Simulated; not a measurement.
# Mg2Cu: one candidate structure

Aim: relax Mg2Cu from this start, TbCd2 type (P6/mmm, No. 191), and see where it ends.

Computed with an electronic-structure code (DFT PBE, scalar-relativistic, plane waves, PAW, unless a step's input says otherwise).

### Step 1. The starting structure

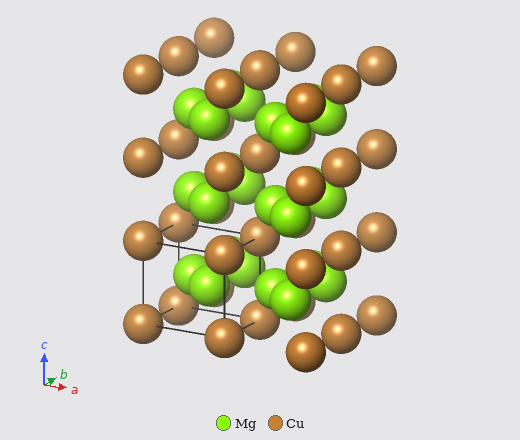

Start, viewed slightly off an axis; magnesium green, copper orange. 2×2×3 cells are drawn. Atoms on the faces are drawn again on the opposite ones.

Coordinates:

```xyz
3
Lattice="4.4358 0.0000 0.0000 -2.2179 3.8415 0.0000 0.0000 0.0000 3.1200" Properties=species:S:1:pos:R:3 pbc="T T T"
Mg    0.0000    2.5610    1.5600
Mg    2.2179    1.2805    1.5600
Cu    0.0000    0.0000    0.0000
```

### Step 2. A first look at the start

input.yaml

```yaml
crystal:
  lattice:
    - [4.4357570995, 0.0, 0.0]
    - [-2.2178785498, 3.8414783332, 0.0]
    - [0.0, 0.0, 3.1199527452]
  atoms:
    - { symbol: Mg, position: [0.3333333333, 0.6666666667, 0.5] }
    - { symbol: Mg, position: [0.6666666667, 0.3333333333, 0.5] }
    - { symbol: Cu, position: [0.0, 0.0, 0.0] }
basis:
  ecutwfc: 420
kpoints:
  mp_grid: { grid: [6, 6, 6] }
hamiltonian:
  xc: pbe
scf:
  occupations: { method: gaussian, width: 0.1 }
  lower_state_search: "off"
output:
  forces: true
  stress: true
  eigenvalues: true
```

The run is started by

```sh
$ dft run input.yaml --threads 1 --pin off --max-ram 2560MiB --backend cpu --events-out ev --progress --plain --runs-dir out
```

Log (excerpt; [...] marks lines left out):

```text
Warning: RAYON_NUM_THREADS=1 ignored (pool sized by the plan → 1); use --threads N
[...]
Pseudopotentials: kind: paw
Pseudopotential: Mg, paw, valence charge 10, recommended cutoff 420 eV (normal), Mg.paw
Pseudopotential: Cu, paw, valence charge 19, recommended cutoff 420 eV (normal), Cu.paw
Functional definition: PBE
[...]
Crystal: 3 atoms, lattice volume = 53.164 Å³
Basis set: ecut = 420 eV, 1037 PW (Γ), exchange–correlation on 60×60×48 points (8 copies of the dense FFT grid, shifted against one another)
Bands: 24, of which v1, the nominal top of the filled ones, is band 20 counted from 1 (19 counted from 0)
Symmetry: 24 space group operations
Space group: P6/mmm (ITA 191), of the structure as read, at distance tolerance 3.8e-5 Å
[...]
SCF iter   6: F=-10471.921848 eV  HF=-10471.921848 eV  |F-HF|=2.76e-9  |Δ(HF+E_count)|=   2.62e-8  Δρ=2.91e-6  dr2=2.09e-9  ethr=2.56e-10  ⟨swp⟩=5.9  Hψ=2893  notcnv=0
[...]
SCF converged after 6 iterations
Free energy (F): -10471.921848 eV
[...]
E sigma→0 (E₀):  -10471.918417 eV
Entropy (-TS):   -0.006861 eV (-2.287 meV/atom)
Fermi energy:    8.649553 eV
[...]
--- Forces (eV/Å), atoms counted from 1 ---
  atom   1  Mg    -0.00000000     0.00000000     0.00000000
  atom   2  Mg     0.00000000     0.00000000     0.00000000
  atom   3  Cu     0.00000000    -0.00000000     0.00000000
[...]
--- Stress (GPa, compression-positive) ---
        7.977163      -0.000000       0.000000
       -0.000000       7.977163       0.000000
        0.000000       0.000000     -11.339614
  P = ⅓ Tr σ = 1.5382 GPa (15.382 kbar)
--- Band table (eV; the first three rows and the last of 28) ---
[... band rows left out ...]
[...]
```

It took 1 s on 1 thread of Intel Xeon 6975P-C (Granite Rapids), shared host; peak memory 0.34 GiB.

The probe gives pressure 1.5 GPa, largest force 0.00 eV/Å, gap on this mesh none (metal). The gap decides the next run's mesh: 12×12×14 points.

(Continued in part 2 of 3.)
